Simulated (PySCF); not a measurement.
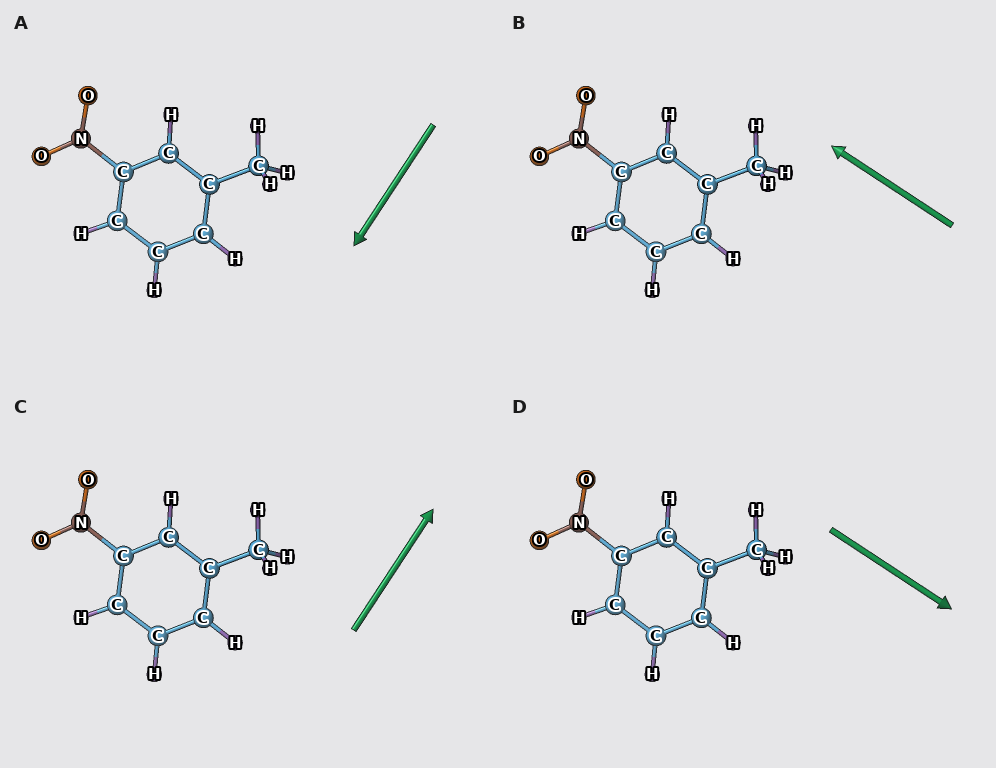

The same molecule four times, each with an arrow. The computed structure is the end point of a PBE0-D3(BJ)/def2-SVP optimisation. No frequency run is at hand to confirm it as a minimum. Level of theory: CAM-B3LYP/def2-SVPD, gas phase (PySCF 2.14.0).

Question: Which arrow points along the dipole moment, from the negative to the positive end?

Answer: D. The dipole moment is 5.05 D.

Run time: the TDDFT CAM-B3LYP/def2-SVPD run behind this (17 atoms in its input) took 73 s of wall time on one thread of Intel Xeon Platinum 8488C, with a peak memory of 1.4 GiB. The host was shared with other jobs, which can slow a run.
